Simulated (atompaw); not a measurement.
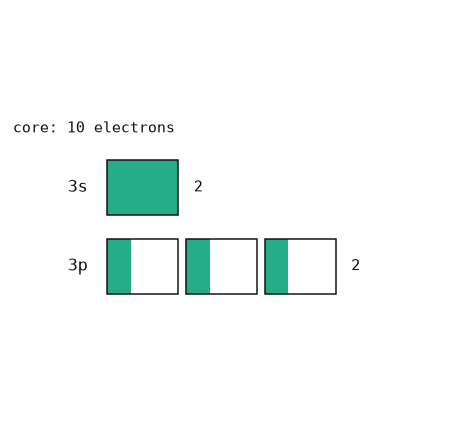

Fig. 1: The valence shells of the reference configuration: a box for each of the 2l + 1 orbitals, shaded by the share of the shell that is filled, with the electron count at the right.

Run report: Si, pseudopotential generation

- system: silicon (Si, Z = 14), core [Ne], reference valence 3s2 3p2, valence charge 4.
- method: PAW (atompaw) potential, PBEsol, scalar-relativistic, made with atompaw 4.2.0.5

Input:
```
Si 14
GGA-PBESOL scalarrelativistic loggrid 1500 logderivrange -3 5 201
3 3 0 0 0 0
3 1 2
0 0 0
c
c
v
c
v
2
2.00 1.60 1.55 1.95
y
-0.45
n
y
0.65
n
y
-0.2
n
custom polynom gramschmidtortho sinc
3 0 vpsmatchnc
2.00
2.00
2.00
2.00
2.00
```

The lines that ask for output files, and the closing END, are left off the end of the input.

Command:
```bash
atompaw < Si.input > Si.log
```

Log:
```
 Completed calculations for Si (AE)

 Exchange-correlation type: GGA, Perdew-Burke-Ernzerhof modified (PBEsol)

 Radial integration grid is logarithmic
 r0 =   5.6515946E-04 h =   7.9122324E-03   n =      1500 rmax =   8.0000000E+01

 Scalar relativistic calculation

 AEatom converged in  31 iterations
   nz     =  14.00
   delta  =       5.093054821270E-17

 All Electron Orbital energies:
  n  l      occupancy      energy
  1  0      2.0000000E+00 -1.3099908E+02
  2  0      2.0000000E+00 -1.0225713E+01
  3  0      2.0000000E+00 -7.9148432E-01
  2  1      6.0000000E+00 -7.0135925E+00
  3  1      2.0000000E+00 -2.9819808E-01

 Total energy
   Total                    :     -578.59721780146481

 ---
 Completed calculations for Si (SC)

 Exchange-correlation type: GGA, Perdew-Burke-Ernzerhof modified (PBEsol)

 Radial integration grid is logarithmic
 r0 =   5.6515946E-04 h =   7.9122324E-03   n =      1500 rmax =   8.0000000E+01

 Scalar relativistic calculation

 SCatom converged in   2 iterations
   nz     =  14.00
   delta  =       4.150177338215E-17

 Valence Electron Orbital energies:
  n  l      occupancy      energy
   3  0      2.0000000E+00 -7.9148432E-01
   3  1      2.0000000E+00 -2.9819808E-01

 Total energy
   Total                    :     -578.59721780122288
   Valence                  :      -45.21484386493668

 PAW parameters:
       lmax =            2
         rc =    2.0030104888169538
        irc =         1034
   rc_shape =    1.6048636657411239
    rc_vloc =    1.5548491890057996
    rc_core =    1.9560122189537232
   Vloc: VPS match (norm-conservation) with l= 3;e=   0.0000E+00
   Projector type: polynomial pseudization + Gram-Schmidt ortho.
   Sinc^2 compensation charge shape zeroed at   1.6049E+00

 Number of basis functions     5
 No.   n  nodes  l      Energy         Cp coeff         Occ
  1    3    2    0   -0.7914843E+00  0.1000000E+01  0.2000000E+01
  2  999    3    0   -0.4500000E+00  0.2835365E-03  0.0000000E+00
  3    3    1    1   -0.2981981E+00  0.1000000E+01  0.2000000E+01
  4  999    2    1    0.6500000E+00  0.3796695E-02  0.0000000E+00
  5  999    0    2   -0.2000000E+00  0.1000000E+01  0.0000000E+00

 Eigenvalues of overlap operator (in the basis of projectors):
    1        3.64928296E-02
    2        1.05152717E+00
    3        1.05239017E+00
    4        1.20935982E+01
    5        2.51891424E+03

 Orbital leakage outside PAW augmentation regions
   orb  is_core?  %out_of_sphere
   1 0    T           0.00
   2 0    T           0.02
   3 0    F          52.25
   2 1    T           0.05
   3 1    F          71.92

 Summary of PAW energies
   Total valence energy     :    -45.21485072333685
   Smooth energy            :      8.27420758927790
   One center               :    -53.48905831261475
   Smooth kinetic           :      2.52916188105229
   Vloc energy              :     -0.78191540545227
   Smooth exch-corr         :     -2.14748717663239
   One-center xc            :    -38.03560694438396

  Detected negative values for pseudo core + nhat
    which may cause trouble
  Please try reducing rc_core and or adjusting compensation charge shape
```

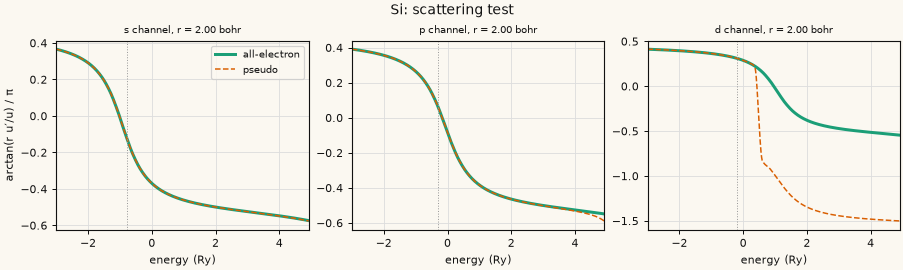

Fig. 2: Unwrapped phase arctan(r u′/u) in units of π against energy, all-electron (solid) and pseudo (dashed); the pseudo phase is matched to the all-electron one at the reference energy. Here u = r R(r). A near-vertical step is a level narrower than the spacing of the points behind the curves. The dotted line marks the reference energy of the channel.

- Ghost states: Going away from the reference energies, the phases part by more than π/2 in: d at about 0.5 Ry (above its reference energy, pseudo phase lower). Such a step is either a state that only one of the two atoms has or an ordinary level shifted in energy. The separate test gives: ghost state below the valence levels: s at -4336.2 eV. The bound ghosts lie below the range of the plot.
- First channel to depart above its reference energy: the d channel: its phase error passes 0.05 rad 0.6 Ry above its reference energy, against 4.8 Ry for p.

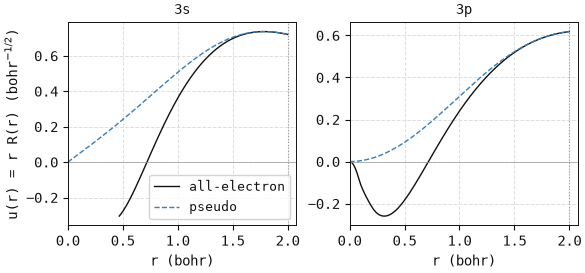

Fig. 3: Partial waves u(r) = r R(r), all-electron (solid) and pseudo (dashed). Dotted lines mark the matching radii. The innermost oscillations of some all-electron curves aren't drawn. Pseudo-waves: 3s has no node; 3p has no node.

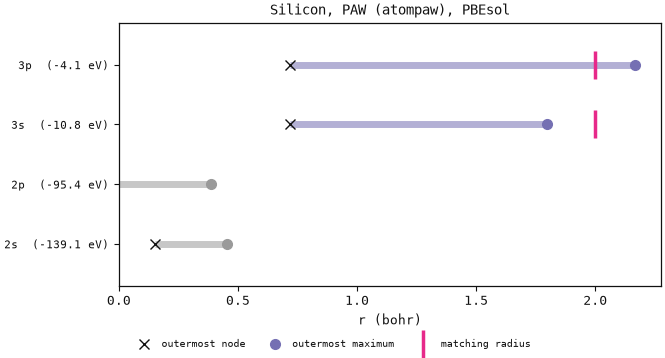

Fig. 4: Outer shells of the all-electron reference atom: each bar runs from the outermost node (or the nucleus) to the outermost maximum of u(r); the tick is the radius chosen for the pseudo-wave. Shells without a tick have no pseudo-wave of their own. Levels, nodes and maxima are from ld1.x, scalar-relativistic.

- Radii against the shells: 3s: 2.00 bohr, outside the maximum; 3p: 2.00 bohr, between node and maximum.

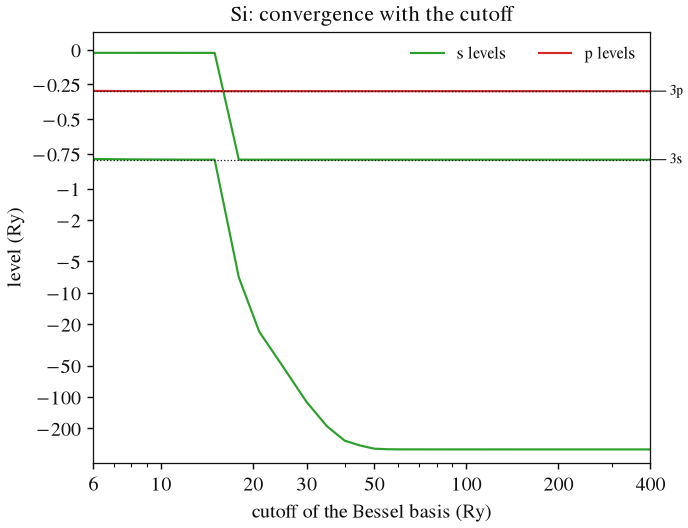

Fig. 5: The pseudo-atom Hamiltonian at the reference potential is diagonalised in spherical Bessel functions (20 bohr box) up to the cutoff. Curves: the lowest levels of each channel that holds a bound state. Dotted lines: the all-electron valence levels.

- Ghost states: ghost state below the valence levels: s at -4336.2 eV. A ghost is a state of the pseudo-atom that lies below a valence level of its channel, or is bound in a channel without one, and matches no all-electron valence level; bound levels above the valence ones can be real empty states. In Ry: s -318.70.
- Onset of the ghost: the lowest s curve lies clearly below the lowest valence level of its channel from about 18 Ry on and ends at -318.70 Ry.
- All-electron valence levels: 3s: -0.79 Ry; 3p: -0.30 Ry.

Results in brief:

- outcome: generated, with a ghost state
- cutoffs needed: 8 Ry and 15 Ry (the cutoffs, on a coarse ladder, from which the occupation-weighted sum of valence levels, in a spherical-Bessel basis at the reference potential, stays within 10 and 1 mRy of its value at 400 Ry); ghost states and empty shells don't enter this sum
- ghost test: ghost state below the valence levels: s at -4336.2 eV (spherical-Bessel basis up to 400 Ry, 20 bohr box)
- lowest eigenvalue of the overlap operator S in a Bessel basis (separate test): 0.0052 (s channel)
- overlap eigenvalues printed by atompaw (projector basis): 0.0365, 1.05, 1.05, 12.1, 2.52e+03
- warning: the pseudo core plus compensation charge is negative at some radii, so no UPF file was written
- share of each valence orbital outside the PAW sphere: 3s 52 %, 3p 72 %
- clearest signs, in the scattering phases, of states that the all-electron atom lacks: d near 0.5 Ry
- range over which the phases arctan(r u′/u) at the test radius agree within 0.05 rad (a looser test near the poles than one of phase shifts): s: over the whole range computed; p: up to about 4.5 Ry; d: up to about 0.4 Ry
- valence energy, all-electron and PAW: −45.2148 and −45.2149 Ry
- hardware: 1 CPU thread, shared host
- wall time: 1.9 s

Notes:

The potential has a bound ghost state, so it can't be used as it stands. The overlap operator is close to singular, which makes the set fragile in plane-wave runs.
